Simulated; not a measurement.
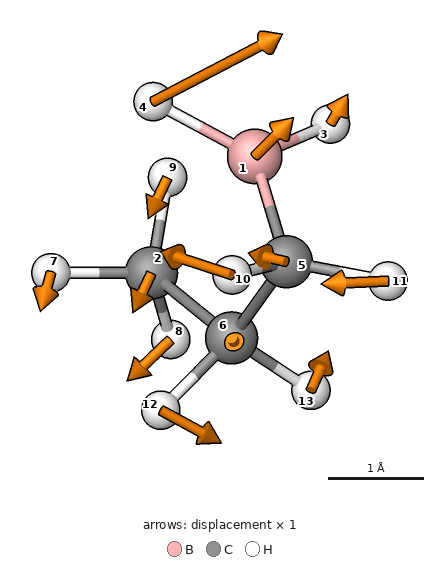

A relaxation of C₃H₉B (started from a transition state, displaced along its imaginary mode). The starting structure is drawn; orange arrows show the displacements, at their true length. The two geometries are superimposed by the best rigid fit.

Style: ball-and-stick. Shown from a free direction.

These are results of an electronic-structure code, RKS PBE0-D4/def2-TZVP, not measurements. Settings: force threshold 0.005 eV/Å; at most 200 steps.

Q: Atoms of which element are displaced furthest, and by how much?

A: Hydrogen: up to 1.83 Å, against 0.65 Å for boron.

Q: Describe the change and its energy.

A: After 16 accepted moves (18 points after the start) the energy has fallen by 106.7 kJ/mol. The largest force component goes from 2.7 to 0.0021 eV/Å. The line search rejected the trial steps at points 12, 16 of the run, counted from 0. H4 moves most after the best rigid fit: 1.83 Å. By element the largest moves are H 1.83 Å, B 0.65 Å, C 0.52 Å. Some distances before and after: B1–C2 2.207 → 3.233 Å, B1–C6 1.955 → 2.635 Å, B1–C5 1.463 → 1.549 Å, C2–C6 1.581 → 1.519 Å. Among the angles between lasting bonds that change: B1–C5–C6 80.0° → 118.1°, B1–C5–H11 118.3° → 101.0°, C6–C2–H9 127.6° → 110.9°. Among other motions, groups turn about C5–C6 by about 55°, C2–C6 by about 25°. The run took of the order of 2.6 core-minutes on a shared host.
